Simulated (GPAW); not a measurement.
## Core-hole calculation of the N K edge in wurtzite (GaN)₁₋ₓ(AlN)ₓ at x = 1

Aim: the N K edge in wurtzite (GaN)₁₋ₓ(AlN)ₓ at x = 1, one member of a composition series.

Main program and level: GPAW 26.7.0; X-ray absorption from dipole matrix elements to empty bands, plane-wave PAW LDA.

### Step 1. The starting structure

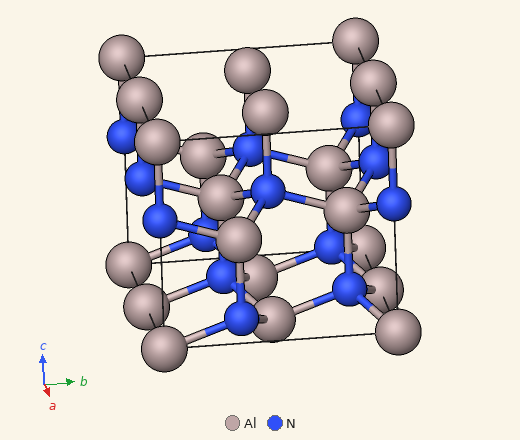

The cell as given, slightly off an axis (aluminium light grey, nitrogen blue). Some periodic images of atoms are drawn too.

As a file:

```cif
data_structure
_symmetry_space_group_name_H-M 'P 1'
_symmetry_Int_Tables_number 1
_cell_length_a 6.2240
_cell_length_b 5.3901
_cell_length_c 4.9820
_cell_angle_alpha 90.000
_cell_angle_beta 90.000
_cell_angle_gamma 90.000
_cell_volume 167.14
loop_
_atom_site_label
_atom_site_type_symbol
_atom_site_fract_x
_atom_site_fract_y
_atom_site_fract_z
_atom_site_occupancy
Al1 Al 0.00000 0.00000 0.00000 1
N2 N 0.00000 0.33333 0.11994 1
Al3 Al 0.00000 0.33333 0.50000 1
N4 N 0.00000 0.00000 0.61994 1
Al5 Al 0.25000 0.50000 0.00000 1
N6 N 0.25000 0.83333 0.11994 1
Al7 Al 0.25000 0.83333 0.50000 1
N8 N 0.25000 0.50000 0.61994 1
Al9 Al 0.50000 0.00000 0.00000 1
N10 N 0.50000 0.33333 0.11994 1
Al11 Al 0.50000 0.33333 0.50000 1
N12 N 0.50000 0.00000 0.61994 1
Al13 Al 0.75000 0.50000 0.00000 1
N14 N 0.75000 0.83333 0.11994 1
Al15 Al 0.75000 0.83333 0.50000 1
N16 N 0.75000 0.50000 0.61994 1
```

### Step 2. Relaxation

Bond lengths around the absorber set the edge shape, so the atoms are relaxed before any spectrum.

Contents of relax.py:

```python
import numpy as np
from ase import Atoms
from ase.parallel import parprint, paropen
from gpaw import GPAW, PW, FermiDirac, Mixer, MixerDif, setup_paths
from ase.optimize import BFGS

atoms = Atoms('AlNAlNAlNAlNAlNAlNAlNAlN',
    cell=[[6.224, 0, 0],
     [0, 5.390142, 0],
     [0, 0, 4.982]],
    scaled_positions=[[0, 0, 0],
     [0, 0.333333, 0.119938],
     [0, 0.333333, 0.5],
     [0, 0, 0.619938],
     [0.25, 0.5, 0],
     [0.25, 0.833333, 0.119938],
     [0.25, 0.833333, 0.5],
     [0.25, 0.5, 0.619938],
     [0.5, 0, 0],
     [0.5, 0.333333, 0.119938],
     [0.5, 0.333333, 0.5],
     [0.5, 0, 0.619938],
     [0.75, 0.5, 0],
     [0.75, 0.833333, 0.119938],
     [0.75, 0.833333, 0.5],
     [0.75, 0.5, 0.619938]],
    pbc=True)
atoms.calc = GPAW(legacy_gpaw=True, mode=PW(500, force_complex_dtype=True), xc='LDA', setups={},
    kpts={'size': (3, 3, 4), 'gamma': True}, occupations=FermiDirac(0.08),
    charge=0, mixer=Mixer(0.1, 5, 50), maxiter=150,
    convergence={'density': 0.0001, 'eigenstates': 1e-6}, txt='relax.txt')
steps = []
opt = BFGS(atoms, logfile='-')
opt.attach(lambda: steps.append([atoms.get_potential_energy(), float(np.linalg.norm(atoms.get_forces(), axis=1).max())]))
done = opt.run(fmax=0.05, steps=30)
out = dict(done=bool(done), steps=steps, frac=atoms.get_scaled_positions().tolist())
import json
with paropen('out.json', 'w') as f:
    json.dump(out, f)
```

Started as:

```sh
OMP_NUM_THREADS=1 mpirun -n 4 gpaw python relax.py
```

Numbers of over 12 decimals in the logs are rounded to 6 here.

Log:

```text
Input parameters:
  convergence: {density: 0.0001,
                eigenstates: 1e-06}
  kpts: {gamma: True,
         size: (3, 3, 4)}
  maxiter: 150
  mixer: {backend: pulay,
          beta: 0.1,
          method: separate,
          nmaxold: 5,
          weight: 50}
  mode: {ecut: 500.0,
         force_complex_dtype: True,
         name: pw}
  occupations: {fixmagmom: False,
                name: fermi-dirac,
[...]
Fermi level: 7.80465

Gap: 4.156 eV
Transition (v -> c):
  (s=0, k=0, n=31, [0.00, 0.00, 0.00]) -> (s=0, k=0, n=32, [0.00, 0.00, 0.00])
No difference between direct/indirect transitions

Forces in eV/Ang:
[...]
14 Al   -0.00129   -0.00177   -0.00201
 15 N    -0.00044   -0.00135   -0.00416
Step     Time          Energy          fmax
BFGS:    0 02:51:24     -126.346343        0.121410
BFGS:    1 02:51:30     -126.348690        0.078037
BFGS:    2 02:51:36     -126.350228        0.015908
[key lines of the parts left out:]
Converged after 5 iterations.
Dipole moment: (-0.000000, 4.447961, -6.921589) |e|*Ang
Free energy:   -126.350228
```

It took 32 s on 4 MPI ranks of Arm Neoverse V1, shared host; peak memory 0.27 GiB; 2.1 min of CPU time.

In 2 steps the energy fell by 4 meV (energies extrapolated to zero smearing) and the largest force to 0.016 eV/Å. No atom moved by more than 0.005 Å.

### Step 3. The field without a hole

The ground state comes first: it tells whether the system has a gap, which decides how the excited electron is treated.

Contents of scf.py:

```python
import numpy as np
from ase import Atoms
from ase.parallel import parprint, paropen
from gpaw import GPAW, PW, FermiDirac, Mixer, MixerDif, setup_paths
from gpaw.test import gen
setup_paths.insert(0, '.')
gen('N', name='nch1s', xcname='LDA', corehole=(1, 0, 0), write_xml=True)
from gpaw.mpi import world
world.barrier()

atoms = Atoms('AlNAlNAlNAlNAlNAlNAlNAlN',
    cell=[[6.224, 0, 0],
     [0, 5.390142, 0],
     [0, 0, 4.982]],
    scaled_positions=[[0, 0.9999632, 0.0009048],
     [0, 0.3331413, 0.118979],
     [0, 0.3333323, 0.5008833],
     [0, 0.9999946, 0.6190664],
     [0.249999, 0.4999673, 0.0009026],
     [0.250012, 0.8331349, 0.1189792],
     [0.2499991, 0.8333282, 0.5008819],
     [0.2500119, 0.4999973, 0.6190686],
     [0.5, 0.9999691, 0.0009008],
     [0.5, 0.333138, 0.1189803],
     [0.5, 0.3333264, 0.5008793],
     [0.5, 0.9999981, 0.6190675],
     [0.750001, 0.4999673, 0.0009026],
     [0.749988, 0.8331349, 0.1189792],
     [0.7500009, 0.8333282, 0.5008819],
     [0.7499881, 0.4999973, 0.6190686]],
    pbc=True)
atoms.calc = calc = GPAW(legacy_gpaw=True, mode=PW(500, force_complex_dtype=True), xc='LDA', setups={1: 'nch1s'},
    kpts={'size': (4, 5, 5), 'gamma': True}, occupations=FermiDirac(0.05),
    charge=0, mixer=Mixer(0.1, 5, 50), maxiter=150,
    convergence={'density': 0.0001, 'eigenstates': 1e-6}, txt='scf.txt')
energy = atoms.get_potential_energy() + calc.get_reference_energy()
ef = calc.get_fermi_level()
out = dict(energy=energy, fermi=ef, forces=atoms.get_forces().tolist())
parprint(f'all-electron energy {energy:.4f} eV, Fermi level {ef:.4f} eV')
ev = np.array([[calc.get_eigenvalues(k, s) for k in range(len(calc.get_ibz_k_points()))] for s in range(calc.get_number_of_spins())])
out['homo'], out['lumo'], out['counts'] = ev[ev < ef].max(), ev[ev > ef].min(), sorted(set((ev < ef).sum((0, 2)).tolist()))
out['filled'] = (ev[:, 0] < ef).sum(1).tolist()
import json
with paropen('out.json', 'w') as f:
    json.dump(out, f)
```

Started as:

```sh
OMP_NUM_THREADS=1 mpirun -n 4 gpaw python scf.py
```

Log:

```text
Input parameters:
  convergence: {density: 0.0001,
                eigenstates: 1e-06}
  kpts: {gamma: True,
         size: (4, 5, 5)}
  maxiter: 150
  mixer: {backend: pulay,
          beta: 0.1,
          method: separate,
          nmaxold: 5,
          weight: 50}
  mode: {ecut: 500.0,
         force_complex_dtype: True,
         name: pw}
  occupations: {fixmagmom: False,
                name: fermi-dirac,
                width: 0.05}
  setups: {1: nch1s}

Initialize ...

[... PAW data sets ...]

Reference energy: -64394.366007  # eV

Spin-paired calculation

[... convergence settings ...]
Symmetries present (total): 2
  [... symmetry matrices ...]

100 k-points: 4 x 5 x 5 Monkhorst-Pack grid + [1/8,0.000000,0.000000]
39 k-points in the irreducible part of the Brillouin zone
       k-points in crystal coordinates                weights
   0:     0.00000000    0.00000000    0.00000000          1/100
   1:     0.00000000    0.00000000    0.20000000          2/100
   2:     0.00000000    0.00000000    0.40000000          2/100
   3:     0.00000000    0.20000000   -0.40000000          2/100
   4:     0.00000000    0.20000000   -0.20000000          2/100
   5:     0.00000000    0.20000000    0.00000000          2/100
   6:     0.00000000    0.20000000    0.20000000          2/100
   7:     0.00000000    0.20000000    0.40000000          2/100
   8:     0.00000000    0.40000000   -0.40000000          2/100
   9:     0.00000000    0.40000000   -0.20000000          2/100
          ...
  38:     0.50000000    0.40000000    0.40000000          2/100

Wave functions: Plane wave expansion
  Cutoff energy: 500.000 eV
  Number of coefficients (min, max): 4220, 4279
  Pulay-stress correction: 0.000000 eV/Ang^3 (de/decut=0.000000)
  Using FFTW library
  Wavefunction extrapolation:
    Improved wavefunction reuse through dual PAW basis

Occupation numbers: Fermi-Dirac:
  width: 0.0500  # eV

Eigensolver
   Davidson(niter=2)

Densities:
  Coarse grid: 35*28*27 grid
  Fine grid: 70*56*54 grid
  Total Charge: 0.000000

Density mixing:
  Method: separate
  Backend: pulay
  Linear mixing parameter: 0.1
  old densities: 5
  Width of damping distribution: 1.1
  Damping of long wavelength oscillations: 50

[... Hamiltonian set-up ...]
Number of atoms: 16
Number of atomic orbitals: 64
Number of bands in calculation: 43
Number of valence electrons: 64
Bands to converge: occupied

... initialized

Initializing position-dependent things.

Density initialized from atomic densities
Creating initial wave functions:
  43 bands from LCAO basis set

Positions:
   0 Al     0.000000    5.389944    0.004508    ( 0.0000,  0.0000,  0.0000)
   1 N      0.000000    1.795679    0.592753    ( 0.0000,  0.0000,  0.0000)
   2 Al     0.000000    1.796708    2.495401    ( 0.0000,  0.0000,  0.0000)
   3 N      0.000000    5.390113    3.084189    ( 0.0000,  0.0000,  0.0000)
   4 Al     1.555994    2.694895    0.004497    ( 0.0000,  0.0000,  0.0000)
   5 N      1.556075    4.490715    0.592754    ( 0.0000,  0.0000,  0.0000)
   6 Al     1.555994    4.491757    2.495394    ( 0.0000,  0.0000,  0.0000)
[...]
13 N      4.667925    4.490715    0.592754    ( 0.0000,  0.0000,  0.0000)
  14 Al     4.668006    4.491757    2.495394    ( 0.0000,  0.0000,  0.0000)
  15 N      4.667926    2.695056    3.084200    ( 0.0000,  0.0000,  0.0000)

Unit cell:
           periodic     x           y           z      points  spacing
  1. axis:    yes    6.224000    0.000000    0.000000    35     0.1778
  2. axis:    yes    0.000000    5.390142    0.000000    28     0.1925
  3. axis:    yes    0.000000    0.000000    4.982000    27     0.1845

  Lengths:   6.224000   5.390142   4.982000
  Angles:   90.000000  90.000000  90.000000

Effective grid spacing dv^(1/3) = 0.1849

iter:   1  -141.707795
iter:   2  -134.573420   -1.05  -0.56
iter:   3  -126.633937   -0.42  -0.67
iter:   4  -126.658658   -1.09  -1.07
iter:   5  -126.395157   -1.88  -1.41
iter:   6  -126.353028   -2.86  -1.97
iter:   7  -126.356045   -3.52  -2.33
iter:   8  -126.350466c  -3.66  -2.44
iter:   9  -126.350481c  -5.52  -3.77
iter:  10  -126.350523c  -5.49  -3.79
iter:  11  -126.350479c  -5.56  -3.45
iter:  12  -126.350479c  -7.21c -4.34c

Converged after 12 iterations.

Dipole moment: (-0.000000, 4.448451, -6.923058) |e|*Ang

Energy contributions relative to reference atoms: (reference = -64394.366007)

Kinetic:       +109.860697
Potential:      -88.125459
External:        +0.000000
XC:            -147.508132
Entropy (-ST):   -0.000000
Local:           -0.577586
SIC:             +0.000000
--------------------------
Free energy:   -126.350479
Extrapolated:  -126.350479

Showing only first 2 kpts
 Kpt  Band  Eigenvalues  Occupancy
  0    30      5.68096    2.00000
  0    31      5.90494    2.00000
  0    32     10.06107    0.00000
  0    33     11.48473    0.00000

  1    30      5.62132    2.00000
  1    31      5.62222    2.00000
  1    32     10.73291    0.00000
  1    33     10.98298    0.00000

Fermi level: 7.13111

Gap: 4.156 eV
Transition (v -> c):
  (s=0, k=0, n=31, [0.00, 0.00, 0.00]) -> (s=0, k=0, n=32, [0.00, 0.00, 0.00])
No difference between direct/indirect transitions

Forces in eV/Ang:
  0 Al    0.00000   -0.01217   -0.00656
  1 N     0.00000   -0.00975    0.00371
  2 Al    0.00000   -0.00119   -0.00442
  3 N     0.00000   -0.00067    0.00548
  4 Al   -0.00003   -0.01190   -0.00706
  5 N    -0.00065   -0.00873    0.00411
  6 Al    0.00009   -0.00163   -0.00508
[...]
13 N     0.00065   -0.00873    0.00411
 14 Al   -0.00009   -0.00163   -0.00508
 15 N     0.00055   -0.00113    0.00524
Scalar-relativistic atomic LDA calculation for N (Nitrogen, Z=7)
Core hole in 1s state (1s occupation: 2.0)
300 radial gridpoints.
|------------------------------------------------|
|------------------------------------------------|
[... the atom generator's iteration count ...]

Energy contributions:
-------------------------
Kinetic:      +53.816217
XC:            -6.142385
Potential:   -101.727472
-------------------------
Total:        -54.053639

state      eigenvalue         ekin         rmax
-----------------------------------------------
1s^2.0 :   -14.019608    21.782698        0.149
2s^2.0 :    -0.676924     2.368146        1.016
2p^3.0 :    -0.265967     1.838177        0.965
-----------------------------------------------
(units: Bohr and Hartree)

Generating PAW setup
Kinetic energy of the core from tauc = 43.592016
Cutoffs:
rc(s)=1.140
rc(p)=1.000
rc(d)=1.090
rc(vbar)=1.120
rc(comp)=1.090
rc(nct)=1.140

Kinetic energy of the core states: 43.565395
Charge: 0.0
Core electrons: 2.0
Valence electrons: 5.0
Pseudo-core charge: 0.013034
Shape function alpha=8.417
Pseudo-electron charge 5.012684
state    eigenvalue         norm
--------------------------------
2s(2) :    -0.676924     1.071713
*s    :     0.323076
2p(3) :    -0.265967     0.952074
*p    :     0.734033
*d    :     0.000000
--------------------------------

Diagonalizing with gridspacing h=0.050

state   all-electron     PAW
-------------------------------
2s:      -0.676924    -0.677975
2p:      -0.265967    -0.268121
*d:                    0.048644
*f:                    0.076426
-------------------------------
all-electron energy -64520.7165 eV, Fermi level 7.1311 eV
```

It took 44 s on 4 MPI ranks; peak memory 0.29 GiB; 2.9 min of CPU time.

The mesh shows a gap of 4.16 eV. The excited electron is kept all the same, so that all members of the series, with or without a gap, are treated alike.

### Step 4. Cell without a hole, the energy reference

The photon energy needs a difference of total energies, so the cell and mesh of the coming hole run are first run without a hole.

scf.py: that of step 3 with these lines changed.

```diff
@@ -32,3 +32,3 @@
 atoms.calc = calc = GPAW(legacy_gpaw=True, mode=PW(500, force_complex_dtype=True), xc='LDA', setups={1: 'nch1s'},
-    kpts={'size': (4, 5, 5), 'gamma': True}, occupations=FermiDirac(0.05),
+    kpts={'size': (3, 3, 3), 'gamma': True}, occupations=FermiDirac(0.02),
     charge=0, mixer=Mixer(0.1, 5, 50), maxiter=150,
```

Log:

```text
Input parameters:
  convergence: {density: 0.0001,
                eigenstates: 1e-06}
  kpts: {gamma: True,
         size: (3, 3, 3)}
  maxiter: 150
  mixer: {backend: pulay,
          beta: 0.1,
          method: separate,
          nmaxold: 5,
          weight: 50}
  mode: {ecut: 500.0,
         force_complex_dtype: True,
         name: pw}
  occupations: {fixmagmom: False,
                name: fermi-dirac,
[...]
--------------------------------
2s(2) :    -0.676924     1.071713
*s    :     0.323076
2p(3) :    -0.265967     0.952074
*p    :     0.734033
*d    :     0.000000
--------------------------------

Diagonalizing with gridspacing h=0.050

state   all-electron     PAW
-------------------------------
2s:      -0.676924    -0.677975
2p:      -0.265967    -0.268121
*d:                    0.048644
*f:                    0.076426
-------------------------------
all-electron energy -64520.7085 eV, Fermi level 6.7168 eV
[key lines of the parts left out:]
Converged after 12 iterations.
Dipole moment: (-0.000000, 4.447401, -6.921000) |e|*Ang
Free energy:   -126.342537
Fermi level: 6.71681
```

It took 15 s on 4 MPI ranks; peak memory 0.23 GiB.

Reference energy: -64520.709 eV with the cores included.

[end of part 1 of 2]

[Banner, clock and machine lines of the logs are left out without a mark of their own.]

[Logs are printed without paths, hosts, clocks, repeated set-up lines and the standing remarks that a program may print on its own settings, such as how far it seeks lower states.]

[Hosts, paths, dates, database ids (printed as entryN), source tags and the programs' standing remarks are cut or masked in the printed files.]

[Lists of maxima count a maximum above −3 eV only where it reaches 4 % of the highest in the window and stands out from its surroundings by 2 % of it (1.5 % where it reaches 55 %); shoulders and weaker maxima are passed over, and of the rest the first, up to two pre-edge ones and the few strongest are named.]
